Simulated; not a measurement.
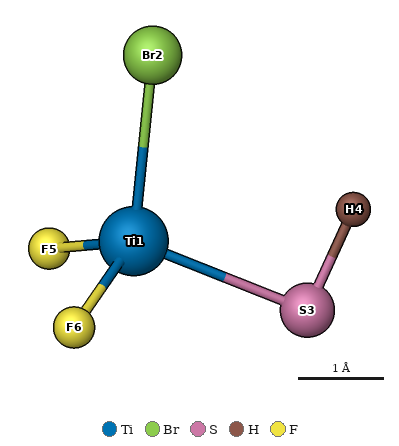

Fig. 1: The starting structure (ball-and-stick view, seen at a tilt; atoms are numbered from 1 in the order of the input). Sticks mark near contacts.

**TiHSBrF$_{2}$: molecular dynamics (part 1 of 5)**

- system: TiHSBrF$_{2}$
- method: RKS PBE0-D4/def2-SVP

It belongs to a series of runs on one base structure; here: dynamics from the highest image of the converged band. Figures and captions count atoms from 1; the log counts them from 0 in places.

Input:
```yaml
crystal:
  periodic: [false, false, false]
  atoms:
    - { symbol: Ti, position_ang: [-0.324715, 0.3654, 0.227074] }
    - { symbol: Br, position_ang: [1.792445, 1.343383, 0.193353] }
    - { symbol: S, position_ang: [-0.198754, -1.704729, -0.689034] }
    - { symbol: H, position_ang: [1.12718, -1.511617, -0.89159] }
    - { symbol: F, position_ang: [-1.46555, 1.290057, -0.671714] }
    - { symbol: F, position_ang: [-0.930606, 0.217405, 1.83191] }
basis:
  gaussian: { orbitals: def2-SVP }
hamiltonian:
  xc: pbe0
  dispersion: d4
md:
  timestep: 0.5
  n_steps: 200
  ensemble: nve
  temperature: 100.0
  initial_velocities: maxwell_boltzmann
  seed: 8757
```

Machine: 2 threads of Arm Neoverse N1, 24 GiB of memory available, shared host.

Launched with:
```bash
dft run input.yaml --threads 2 --pin off --max-ram 3072MiB --backend cpu --events-out ev --progress --plain --runs-dir out
```

The program's output:
```
Engine: dft, aarch64-unknown-linux-gnu
Functional definition: PBE0
  parameter a = 0.25
  parameter kappa = 0.804
  parameter beta = 0.06672455060314922
  exchange = (1 - a)*pbe_x(kappa = kappa, mu = beta*pi^2/3) + a*exact_x
  correlation = pbe_c(beta = beta)
1229 factors; integrals over basis functions are off by at most 1.6e-4 eV
mean field evaluation 1: about -109406.5552 eV, gradient 5.3e1 eV
mean field evaluation 2: about -109254.6654 eV, gradient 3.3e2 eV
mean field evaluation 4: about -109411.3165 eV, gradient 1.6e1 eV
mean field evaluation 8: about -109412.0093 eV, gradient 2.8e-1 eV
mean field evaluation 16: about -109412.0095 eV, gradient 3.8e-5 eV
mean field -109412.00946278 eV, -4020.8171856335 hartree, gradient 2.0e-5 eV, S^2 0.000000; 0 other end points of the search recorded, 0 dependent functions left out
the calculation of the forces begins
reference -109412.00953811 eV, -4020.8171884017 hartree; 46, 46 occupied and 68, 68 virtual orbitals, 1229 factors
md step     0: t =     0.00 fs  T =   100.0 K  F+E_penalty+E_count = -109412.17064583 eV  E_kin = 0.051704 eV  conserved = -109412.11894183 eV  (31 SCF iters)
these checks for a lower state are left out or cut short: starts, cluster_reference, orbital_swaps, neighbouring_geometries, increment
1229 factors; integrals over basis functions are off by at most 1.6e-4 eV
mean field -109412.00912022 eV, -4020.8171730447 hartree, gradient 2.5e-5 eV, S^2 0.000000; 0 other end points of the search recorded, 0 dependent functions left out
the calculation of the forces begins
reference -109412.00919550 eV, -4020.8171758111 hartree; 46, 46 occupied and 68, 68 virtual orbitals, 1229 factors
md step     1: t =     0.50 fs  T =    99.2 K  F+E_penalty+E_count = -109412.17022027 eV  E_kin = 0.051283 eV  conserved = -109412.11893686 eV  (29 SCF iters)
[... from here on the SCF iterations and repeated set-up lines of each step are left out, up to the last step ...]
md step     2: t =     1.00 fs  T =    96.6 K  F+E_penalty+E_count = -109412.16888473 eV  E_kin = 0.049963 eV  conserved = -109412.11892190 eV  (29 SCF iters)
md step     3: t =     1.50 fs  T =    92.8 K  F+E_penalty+E_count = -109412.16687325 eV  E_kin = 0.047972 eV  conserved = -109412.11890088 eV  (29 SCF iters)
md step     4: t =     2.00 fs  T =    88.3 K  F+E_penalty+E_count = -109412.16451705 eV  E_kin = 0.045638 eV  conserved = -109412.11887861 eV  (29 SCF iters)
md step     5: t =     2.50 fs  T =    83.8 K  F+E_penalty+E_count = -109412.16216821 eV  E_kin = 0.043308 eV  conserved = -109412.11885975 eV  (29 SCF iters)
md step     6: t =     3.00 fs  T =    79.8 K  F+E_penalty+E_count = -109412.16012548 eV  E_kin = 0.041278 eV  conserved = -109412.11884793 eV  (29 SCF iters)
md step     7: t =     3.50 fs  T =    76.8 K  F+E_penalty+E_count = -109412.15857634 eV  E_kin = 0.039731 eV  conserved = -109412.11884515 eV  (29 SCF iters)
md step     8: t =     4.00 fs  T =    74.9 K  F+E_penalty+E_count = -109412.15756434 eV  E_kin = 0.038713 eV  conserved = -109412.11885161 eV  (29 SCF iters)
md step     9: t =     4.50 fs  T =    73.7 K  F+E_penalty+E_count = -109412.15698593 eV  E_kin = 0.038120 eV  conserved = -109412.11886566 eV  (29 SCF iters)
md step    10: t =     5.00 fs  T =    73.0 K  F+E_penalty+E_count = -109412.15661736 eV  E_kin = 0.037733 eV  conserved = -109412.11888397 eV  (29 SCF iters)
md step    11: t =     5.50 fs  T =    72.1 K  F+E_penalty+E_count = -109412.15616793 eV  E_kin = 0.037266 eV  conserved = -109412.11890210 eV  (29 SCF iters)
md step    12: t =     6.00 fs  T =    70.5 K  F+E_penalty+E_count = -109412.15535135 eV  E_kin = 0.036436 eV  conserved = -109412.11891519 eV  (29 SCF iters)
md step    13: t =     6.50 fs  T =    67.8 K  F+E_penalty+E_count = -109412.15396219 eV  E_kin = 0.035043 eV  conserved = -109412.11891913 eV  (30 SCF iters)
md step    14: t =     7.00 fs  T =    63.9 K  F+E_penalty+E_count = -109412.15194007 eV  E_kin = 0.033028 eV  conserved = -109412.11891176 eV  (30 SCF iters)
md step    15: t =     7.50 fs  T =    59.0 K  F+E_penalty+E_count = -109412.14940287 eV  E_kin = 0.030509 eV  conserved = -109412.11889374 eV  (29 SCF iters)
md step    16: t =     8.00 fs  T =    53.7 K  F+E_penalty+E_count = -109412.14663470 eV  E_kin = 0.027766 eV  conserved = -109412.11886915 eV  (29 SCF iters)
md step    17: t =     8.50 fs  T =    48.7 K  F+E_penalty+E_count = -109412.14402335 eV  E_kin = 0.025179 eV  conserved = -109412.11884390 eV  (29 SCF iters)
md step    18: t =     9.00 fs  T =    44.7 K  F+E_penalty+E_count = -109412.14196267 eV  E_kin = 0.023137 eV  conserved = -109412.11882527 eV  (29 SCF iters)
md step    19: t =     9.50 fs  T =    42.4 K  F+E_penalty+E_count = -109412.14074302 eV  E_kin = 0.021924 eV  conserved = -109412.11881856 eV  (29 SCF iters)
md step    20: t =    10.00 fs  T =    41.9 K  F+E_penalty+E_count = -109412.14046863 eV  E_kin = 0.021643 eV  conserved = -109412.11882567 eV  (28 SCF iters)
md step    21: t =    10.50 fs  T =    42.9 K  F+E_penalty+E_count = -109412.14102909 eV  E_kin = 0.022185 eV  conserved = -109412.11884421 eV  (32 SCF iters)
md step    22: t =    11.00 fs  T =    45.0 K  F+E_penalty+E_count = -109412.14213607 eV  E_kin = 0.023268 eV  conserved = -109412.11886849 eV  (29 SCF iters)
md step    23: t =    11.50 fs  T =    47.4 K  F+E_penalty+E_count = -109412.14341132 eV  E_kin = 0.024520 eV  conserved = -109412.11889120 eV  (29 SCF iters)
md step    24: t =    12.00 fs  T =    49.5 K  F+E_penalty+E_count = -109412.14449696 eV  E_kin = 0.025590 eV  conserved = -109412.11890666 eV  (29 SCF iters)
md step    25: t =    12.50 fs  T =    50.7 K  F+E_penalty+E_count = -109412.14514954 eV  E_kin = 0.026238 eV  conserved = -109412.11891121 eV  (29 SCF iters)
md step    26: t =    13.00 fs  T =    51.0 K  F+E_penalty+E_count = -109412.14529615 eV  E_kin = 0.026392 eV  conserved = -109412.11890461 eV  (29 SCF iters)
md step    27: t =    13.50 fs  T =    50.6 K  F+E_penalty+E_count = -109412.14503959 eV  E_kin = 0.026150 eV  conserved = -109412.11888939 eV  (29 SCF iters)
md step    28: t =    14.00 fs  T =    49.8 K  F+E_penalty+E_count = -109412.14461933 eV  E_kin = 0.025749 eV  conserved = -109412.11886990 eV  (29 SCF iters)
md step    29: t =    14.50 fs  T =    49.3 K  F+E_penalty+E_count = -109412.14434372 eV  E_kin = 0.025493 eV  conserved = -109412.11885103 eV  (29 SCF iters)
md step    30: t =    15.00 fs  T =    49.7 K  F+E_penalty+E_count = -109412.14451232 eV  E_kin = 0.025675 eV  conserved = -109412.11883719 eV  (29 SCF iters)
md step    31: t =    15.50 fs  T =    51.3 K  F+E_penalty+E_count = -109412.14534538 eV  E_kin = 0.026514 eV  conserved = -109412.11883154 eV  (29 SCF iters)
md step    32: t =    16.00 fs  T =    54.3 K  F+E_penalty+E_count = -109412.14693302 eV  E_kin = 0.028097 eV  conserved = -109412.11883554 eV  (29 SCF iters)
md step    33: t =    16.50 fs  T =    58.7 K  F+E_penalty+E_count = -109412.14921190 eV  E_kin = 0.030363 eV  conserved = -109412.11884869 eV  (29 SCF iters)
md step    34: t =    17.00 fs  T =    64.0 K  F+E_penalty+E_count = -109412.15197258 eV  E_kin = 0.033104 eV  conserved = -109412.11886871 eV  (29 SCF iters)
md step    35: t =    17.50 fs  T =    69.6 K  F+E_penalty+E_count = -109412.15489669 eV  E_kin = 0.036005 eV  conserved = -109412.11889176 eV  (30 SCF iters)
md step    36: t =    18.00 fs  T =    74.9 K  F+E_penalty+E_count = -109412.15761862 eV  E_kin = 0.038706 eV  conserved = -109412.11891294 eV  (30 SCF iters)
md step    37: t =    18.50 fs  T =    79.1 K  F+E_penalty+E_count = -109412.15980244 eV  E_kin = 0.040875 eV  conserved = -109412.11892755 eV  (30 SCF iters)
md step    38: t =    19.00 fs  T =    81.8 K  F+E_penalty+E_count = -109412.16121807 eV  E_kin = 0.042286 eV  conserved = -109412.11893176 eV  (30 SCF iters)
md step    39: t =    19.50 fs  T =    82.9 K  F+E_penalty+E_count = -109412.16179976 eV  E_kin = 0.042876 eV  conserved = -109412.11892412 eV  (30 SCF iters)
md step    40: t =    20.00 fs  T =    82.7 K  F+E_penalty+E_count = -109412.16166755 eV  E_kin = 0.042761 eV  conserved = -109412.11890631 eV  (30 SCF iters)
md step    41: t =    20.50 fs  T =    81.7 K  F+E_penalty+E_count = -109412.16110024 eV  E_kin = 0.042217 eV  conserved = -109412.11888328 eV  (30 SCF iters)
md step    42: t =    21.00 fs  T =    80.5 K  F+E_penalty+E_count = -109412.16045947 eV  E_kin = 0.041598 eV  conserved = -109412.11886137 eV  (30 SCF iters)
md step    43: t =    21.50 fs  T =    79.8 K  F+E_penalty+E_count = -109412.16008574 eV  E_kin = 0.041238 eV  conserved = -109412.11884760 eV  (32 SCF iters)
md step    44: t =    22.00 fs  T =    80.0 K  F+E_penalty+E_count = -109412.16019338 eV  E_kin = 0.041347 eV  conserved = -109412.11884632 eV  (30 SCF iters)
md step    45: t =    22.50 fs  T =    81.1 K  F+E_penalty+E_count = -109412.16080327 eV  E_kin = 0.041945 eV  conserved = -109412.11885797 eV  (30 SCF iters)
md step    46: t =    23.00 fs  T =    82.9 K  F+E_penalty+E_count = -109412.16173598 eV  E_kin = 0.042857 eV  conserved = -109412.11887891 eV  (30 SCF iters)
md step    47: t =    23.50 fs  T =    84.6 K  F+E_penalty+E_count = -109412.16266777 eV  E_kin = 0.043765 eV  conserved = -109412.11890236 eV  (30 SCF iters)
md step    48: t =    24.00 fs  T =    85.7 K  F+E_penalty+E_count = -109412.16323146 eV  E_kin = 0.044309 eV  conserved = -109412.11892199 eV  (30 SCF iters)
md step    49: t =    24.50 fs  T =    85.5 K  F+E_penalty+E_count = -109412.16312305 eV  E_kin = 0.044191 eV  conserved = -109412.11893210 eV  (30 SCF iters)
md step    50: t =    25.00 fs  T =    83.7 K  F+E_penalty+E_count = -109412.16218718 eV  E_kin = 0.043257 eV  conserved = -109412.11893029 eV  (30 SCF iters)
md step    51: t =    25.50 fs  T =    80.3 K  F+E_penalty+E_count = -109412.16045538 eV  E_kin = 0.041538 eV  conserved = -109412.11891737 eV  (30 SCF iters)
md step    52: t =    26.00 fs  T =    75.9 K  F+E_penalty+E_count = -109412.15813452 eV  E_kin = 0.039238 eV  conserved = -109412.11889667 eV  (30 SCF iters)
md step    53: t =    26.50 fs  T =    70.9 K  F+E_penalty+E_count = -109412.15555508 eV  E_kin = 0.036682 eV  conserved = -109412.11887293 eV  (30 SCF iters)
md step    54: t =    27.00 fs  T =    66.2 K  F+E_penalty+E_count = -109412.15309656 eV  E_kin = 0.034245 eV  conserved = -109412.11885107 eV  (30 SCF iters)
md step    55: t =    27.50 fs  T =    62.4 K  F+E_penalty+E_count = -109412.15110895 eV  E_kin = 0.032274 eV  conserved = -109412.11883524 eV  (29 SCF iters)
md step    56: t =    28.00 fs  T =    60.0 K  F+E_penalty+E_count = -109412.14984600 eV  E_kin = 0.031018 eV  conserved = -109412.11882817 eV  (29 SCF iters)
md step    57: t =    28.50 fs  T =    59.2 K  F+E_penalty+E_count = -109412.14942118 eV  E_kin = 0.030590 eV  conserved = -109412.11883081 eV  (29 SCF iters)
md step    58: t =    29.00 fs  T =    59.9 K  F+E_penalty+E_count = -109412.14979214 eV  E_kin = 0.030950 eV  conserved = -109412.11884201 eV  (29 SCF iters)
md step    59: t =    29.50 fs  T =    61.7 K  F+E_penalty+E_count = -109412.15077684 eV  E_kin = 0.031917 eV  conserved = -109412.11885942 eV  (30 SCF iters)
md step    60: t =    30.00 fs  T =    64.2 K  F+E_penalty+E_count = -109412.15209607 eV  E_kin = 0.033217 eV  conserved = -109412.11887879 eV  (30 SCF iters)
md step    61: t =    30.50 fs  T =    66.8 K  F+E_penalty+E_count = -109412.15343948 eV  E_kin = 0.034544 eV  conserved = -109412.11889534 eV  (30 SCF iters)
md step    62: t =    31.00 fs  T =    68.9 K  F+E_penalty+E_count = -109412.15454129 eV  E_kin = 0.035637 eV  conserved = -109412.11890462 eV  (29 SCF iters)
md step    63: t =    31.50 fs  T =    70.3 K  F+E_penalty+E_count = -109412.15525075 eV  E_kin = 0.036347 eV  conserved = -109412.11890356 eV  (29 SCF iters)
md step    64: t =    32.00 fs  T =    71.0 K  F+E_penalty+E_count = -109412.15557910 eV  E_kin = 0.036687 eV  conserved = -109412.11889171 eV  (30 SCF iters)
md step    65: t =    32.50 fs  T =    71.2 K  F+E_penalty+E_count = -109412.15570609 eV  E_kin = 0.036834 eV  conserved = -109412.11887168 eV  (32 SCF iters)
md step    66: t =    33.00 fs  T =    71.7 K  F+E_penalty+E_count = -109412.15593851 eV  E_kin = 0.037089 eV  conserved = -109412.11884915 eV  (30 SCF iters)
md step    67: t =    33.50 fs  T =    73.1 K  F+E_penalty+E_count = -109412.15662444 eV  E_kin = 0.037794 eV  conserved = -109412.11883049 eV  (30 SCF iters)
md step    68: t =    34.00 fs  T =    75.9 K  F+E_penalty+E_count = -109412.15804932 eV  E_kin = 0.039227 eV  conserved = -109412.11882205 eV  (30 SCF iters)
md step    69: t =    34.50 fs  T =    80.3 K  F+E_penalty+E_count = -109412.16034155 eV  E_kin = 0.041515 eV  conserved = -109412.11882700 eV  (30 SCF iters)
md step    70: t =    35.00 fs  T =    86.2 K  F+E_penalty+E_count = -109412.16342374 eV  E_kin = 0.044579 eV  conserved = -109412.11884450 eV  (30 SCF iters)
md step    71: t =    35.50 fs  T =    93.1 K  F+E_penalty+E_count = -109412.16702580 eV  E_kin = 0.048156 eV  conserved = -109412.11886997 eV  (30 SCF iters)
md step    72: t =    36.00 fs  T =   100.3 K  F+E_penalty+E_count = -109412.17075545 eV  E_kin = 0.051859 eV  conserved = -109412.11889642 eV  (30 SCF iters)
md step    73: t =    36.50 fs  T =   106.9 K  F+E_penalty+E_count = -109412.17420294 eV  E_kin = 0.055285 eV  conserved = -109412.11891765 eV  (30 SCF iters)
md step    74: t =    37.00 fs  T =   112.4 K  F+E_penalty+E_count = -109412.17704252 eV  E_kin = 0.058114 eV  conserved = -109412.11892887 eV  (30 SCF iters)
md step    75: t =    37.50 fs  T =   116.4 K  F+E_penalty+E_count = -109412.17910517 eV  E_kin = 0.060177 eV  conserved = -109412.11892852 eV  (30 SCF iters)
md step    76: t =    38.00 fs  T =   118.9 K  F+E_penalty+E_count = -109412.18040358 eV  E_kin = 0.061486 eV  conserved = -109412.11891804 eV  (30 SCF iters)
md step    77: t =    38.50 fs  T =   120.3 K  F+E_penalty+E_count = -109412.18111053 eV  E_kin = 0.062210 eV  conserved = -109412.11890096 eV  (30 SCF iters)
md step    78: t =    39.00 fs  T =   121.1 K  F+E_penalty+E_count = -109412.18150291 eV  E_kin = 0.062621 eV  conserved = -109412.11888191 eV  (30 SCF iters)
md step    79: t =    39.50 fs  T =   121.9 K  F+E_penalty+E_count = -109412.18188871 eV  E_kin = 0.063023 eV  conserved = -109412.11886561 eV  (30 SCF iters)
md step    80: t =    40.00 fs  T =   123.2 K  F+E_penalty+E_count = -109412.18253362 eV  E_kin = 0.063678 eV  conserved = -109412.11885530 eV  (30 SCF iters)
md step    81: t =    40.50 fs  T =   125.2 K  F+E_penalty+E_count = -109412.18360392 eV  E_kin = 0.064751 eV  conserved = -109412.11885335 eV  (30 SCF iters)
md step    82: t =    41.00 fs  T =   128.2 K  F+E_penalty+E_count = -109412.18513060 eV  E_kin = 0.066270 eV  conserved = -109412.11886016 eV  (30 SCF iters)
md step    83: t =    41.50 fs  T =   131.8 K  F+E_penalty+E_count = -109412.18700264 eV  E_kin = 0.068128 eV  conserved = -109412.11887438 eV  (30 SCF iters)
md step    84: t =    42.00 fs  T =   135.6 K  F+E_penalty+E_count = -109412.18898853 eV  E_kin = 0.070095 eV  conserved = -109412.11889307 eV  (30 SCF iters)
md step    85: t =    42.50 fs  T =   139.0 K  F+E_penalty+E_count = -109412.19078366 eV  E_kin = 0.071871 eV  conserved = -109412.11891216 eV  (30 SCF iters)
md step    86: t =    43.00 fs  T =   141.5 K  F+E_penalty+E_count = -109412.19207583 eV  E_kin = 0.073149 eV  conserved = -109412.11892706 eV  (30 SCF iters)
md step    87: t =    43.50 fs  T =   142.5 K  F+E_penalty+E_count = -109412.19261832 eV  E_kin = 0.073685 eV  conserved = -109412.11893367 eV  (31 SCF iters)
md step    88: t =    44.00 fs  T =   141.9 K  F+E_penalty+E_count = -109412.19229447 eV  E_kin = 0.073365 eV  conserved = -109412.11892947 eV  (30 SCF iters)
md step    89: t =    44.50 fs  T =   139.7 K  F+E_penalty+E_count = -109412.19115704 eV  E_kin = 0.072243 eV  conserved = -109412.11891453 eV  (30 SCF iters)
md step    90: t =    45.00 fs  T =   136.4 K  F+E_penalty+E_count = -109412.18942742 eV  E_kin = 0.070536 eV  conserved = -109412.11889177 eV  (30 SCF iters)
md step    91: t =    45.50 fs  T =   132.6 K  F+E_penalty+E_count = -109412.18744911 eV  E_kin = 0.068582 eV  conserved = -109412.11886673 eV  (30 SCF iters)
md step    92: t =    46.00 fs  T =   129.1 K  F+E_penalty+E_count = -109412.18560271 eV  E_kin = 0.066757 eV  conserved = -109412.11884617 eV  (30 SCF iters)
md step    93: t =    46.50 fs  T =   126.4 K  F+E_penalty+E_count = -109412.18420382 eV  E_kin = 0.065369 eV  conserved = -109412.11883518 eV  (30 SCF iters)
md step    94: t =    47.00 fs  T =   124.9 K  F+E_penalty+E_count = -109412.18341877 eV  E_kin = 0.064582 eV  conserved = -109412.11883702 eV  (30 SCF iters)
md step    95: t =    47.50 fs  T =   124.5 K  F+E_penalty+E_count = -109412.18322089 eV  E_kin = 0.064371 eV  conserved = -109412.11885022 eV  (29 SCF iters)
md step    96: t =    48.00 fs  T =   124.8 K  F+E_penalty+E_count = -109412.18340899 eV  E_kin = 0.064538 eV  conserved = -109412.11887064 eV  (29 SCF iters)
md step    97: t =    48.50 fs  T =   125.3 K  F+E_penalty+E_count = -109412.18367544 eV  E_kin = 0.064784 eV  conserved = -109412.11889174 eV  (29 SCF iters)
md step    98: t =    49.00 fs  T =   125.3 K  F+E_penalty+E_count = -109412.18370451 eV  E_kin = 0.064797 eV  conserved = -109412.11890742 eV  (30 SCF iters)
md step    99: t =    49.50 fs  T =   124.5 K  F+E_penalty+E_count = -109412.18326610 eV  E_kin = 0.064352 eV  conserved = -109412.11891361 eV  (30 SCF iters)
md step   100: t =    50.00 fs  T =   122.6 K  F+E_penalty+E_count = -109412.18227920 eV  E_kin = 0.063370 eV  conserved = -109412.11890907 eV  (30 SCF iters)
md step   101: t =    50.50 fs  T =   119.8 K  F+E_penalty+E_count = -109412.18083112 eV  E_kin = 0.061936 eV  conserved = -109412.11889535 eV  (30 SCF iters)
md step   102: t =    51.00 fs  T =   116.6 K  F+E_penalty+E_count = -109412.17915348 eV  E_kin = 0.060278 eV  conserved = -109412.11887593 eV  (30 SCF iters)
md step   103: t =    51.50 fs  T =   113.6 K  F+E_penalty+E_count = -109412.17756717 eV  E_kin = 0.058711 eV  conserved = -109412.11885577 eV  (30 SCF iters)
md step   104: t =    52.00 fs  T =   111.3 K  F+E_penalty+E_count = -109412.17640949 eV  E_kin = 0.057571 eV  conserved = -109412.11883800 eV  (29 SCF iters)
md step   105: t =    52.50 fs  T =   110.5 K  F+E_penalty+E_count = -109412.17596834 eV  E_kin = 0.057141 eV  conserved = -109412.11882703 eV  (29 SCF iters)
md step   106: t =    53.00 fs  T =   111.4 K  F+E_penalty+E_count = -109412.17642316 eV  E_kin = 0.057599 eV  conserved = -109412.11882466 eV  (29 SCF iters)
md step   107: t =    53.50 fs  T =   114.1 K  F+E_penalty+E_count = -109412.17781235 eV  E_kin = 0.058981 eV  conserved = -109412.11883087 eV  (29 SCF iters)
md step   108: t =    54.00 fs  T =   118.3 K  F+E_penalty+E_count = -109412.18002801 eV  E_kin = 0.061183 eV  conserved = -109412.11884549 eV  (32 SCF iters)
md step   109: t =    54.50 fs  T =   123.7 K  F+E_penalty+E_count = -109412.18283285 eV  E_kin = 0.063968 eV  conserved = -109412.11886492 eV  (29 SCF iters)
md step   110: t =    55.00 fs  T =   129.6 K  F+E_penalty+E_count = -109412.18590804 eV  E_kin = 0.067023 eV  conserved = -109412.11888540 eV  (29 SCF iters)
md step   111: t =    55.50 fs  T =   135.4 K  F+E_penalty+E_count = -109412.18891527 eV  E_kin = 0.070013 eV  conserved = -109412.11890248 eV  (29 SCF iters)
md step   112: t =    56.00 fs  T =   140.5 K  F+E_penalty+E_count = -109412.19156791 eV  E_kin = 0.072656 eV  conserved = -109412.11891215 eV  (29 SCF iters)
md step   113: t =    56.50 fs  T =   144.6 K  F+E_penalty+E_count = -109412.19369510 eV  E_kin = 0.074783 eV  conserved = -109412.11891178 eV  (29 SCF iters)
```

The PBE0-D4/def2-SVP dynamics run behind this (6 atoms in its input) took 25 min (wall time) on 2 threads of Arm Neoverse N1. The machine was shared, and the program was a development build.
